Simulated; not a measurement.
**Molecular dynamics, with input and output: SnB2SiH8 (part 4 of 4)**

The same run, continued: SnB2SiH8; RKS r2SCAN-D4/def2-SVP. It belongs to a series of runs on one base structure; here: dynamics from the highest image of the converged band.

Geometry of the input (Å):
```
B  -0.6199  1.7211  -0.4908
B  -0.1693  0.5172  0.3812
Si -0.1930  -0.6172  2.0217
Sn 0.6910  -0.4944  -1.5342
H  -1.7195  1.1871  -0.7235
H  -0.3341  2.7333  -1.0648
H  1.2087  -0.5718  2.5501
H  -1.1173  -0.1094  3.0801
H  -0.5300  -2.0472  1.7400
H  0.6447  0.4028  -2.9925
H  -0.1184  -1.9841  -1.7904
H  2.3342  -0.7925  -1.1429
```

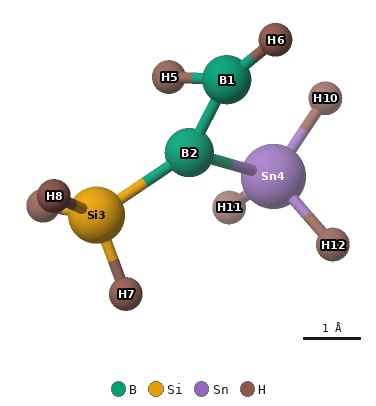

**Figure 1.** The geometry at step 135 of the log (ball-and-stick view, seen at a tilt; atoms are numbered from 1 in the order of the input).

## Results in brief

- outcome: finished
- mean temperature over the second half: 244 K
- trajectory: 135 steps, 67.5 fs
- ensemble: nve
- temperature in the input: 300.0 K
- time step: 0.5 fs
- potential energy (last step): −15186.1048 eV
- mean-field energy (last step): −15186.0377 eV
- largest force (length of the vector) (last step): 1.106 eV/Å
- hardware: 2 threads of Intel Xeon @ 2.50GHz (Skylake/Cascade Lake), 16 GiB of memory available, shared host
- wall time: 8 min (CPU time 16 min)
- peak memory: 0.2 GiB

## Notes

So short a trajectory is not equilibrated.
